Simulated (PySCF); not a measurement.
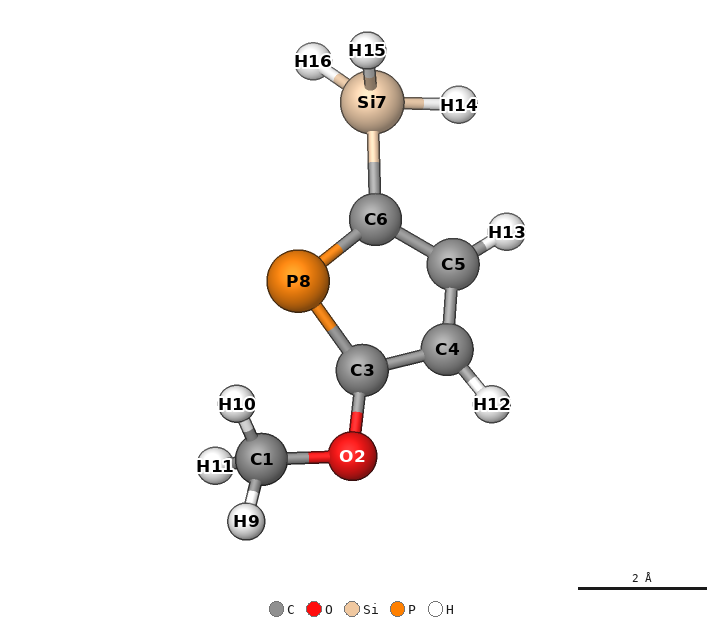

Atoms carry their numbers in the input. Charge −1, singlet. Geometry: a frame of a GFN2-xTB molecular-dynamics simulation, not a minimum.

List the bonds and their lengths.

| bond | length (Å) | order |
| --- | --- | --- |
| C1–O2 | 1.448 | single |
| C1–H9 | 1.106 | single |
| C1–H10 | 1.058 | single |
| C1–H11 | 1.166 | single |
| O2–C3 | 1.441 | single |
| C3–C4 | 1.413 | aromatic |
| C3–P8 | 1.740 | aromatic |
| C4–C5 | 1.380 | aromatic |
| C4–H12 | 1.114 | single |
| C5–C6 | 1.420 | aromatic |
| C5–H13 | 1.066 | single |
| C6–Si7 | 1.918 | single |
| C6–P8 | 1.725 | aromatic |
| Si7–H14 | 1.457 | single |
| Si7–H15 | 1.522 | single |
| Si7–H16 | 1.571 | single |

The PBE0/pcSseg-1 NMR shielding run behind this (16 atoms in its input) took 28 s of wall time on one thread (processor not recorded).
